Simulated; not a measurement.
# Electron bands of 1T-GeS₂ monolayer

1T-GeS₂ monolayer, a = 3.414 Å in the plane. The bands below were taken from a PBE calculation by the program (a plane-wave cutoff of 420 eV and 18 × 18 × 1 k-points). Zero is the top of the valence band.

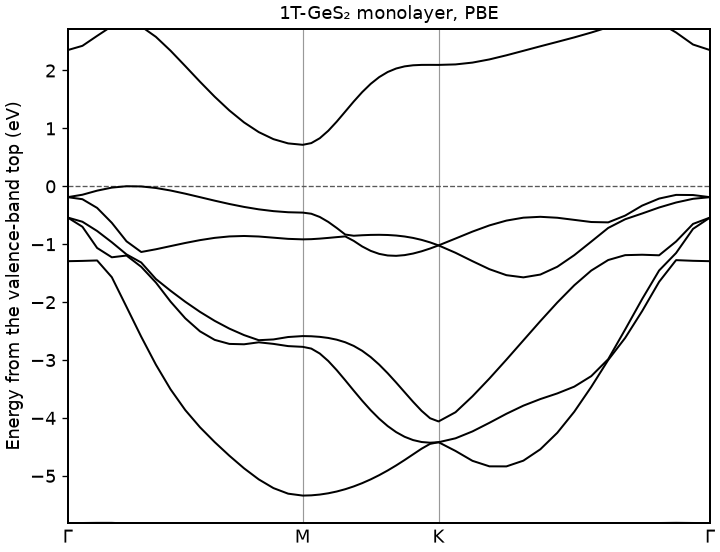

On the lines shown, the highest filled state is between Γ and M (about 25 % of the way from Γ), the lowest empty one at M. That makes an indirect gap of 0.72 eV. Vertical transitions start at 1.17 eV, at M. The top valence bands (5 of them) reach down to −5.3 eV. Gaps from PBE tend to fall short of measured ones, often by a third or more. Spin–orbit coupling isn't included.

```
point  highest filled (eV)  lowest empty (eV)  difference (eV)
    Γ                −0.19               2.35             2.54
    M                −0.46               0.72             1.17
    K                −1.02               2.10             3.12
```

Measured cost: 13 s on 2 threads of Intel Xeon Platinum 8259CL at 2.50GHz (Skylake/Cascade Lake), shared host (SCF, bands and DOS, PBE-D3(BJ), GeS2, 3 atoms, k-mesh 18×18×1, cutoff 420 eV).
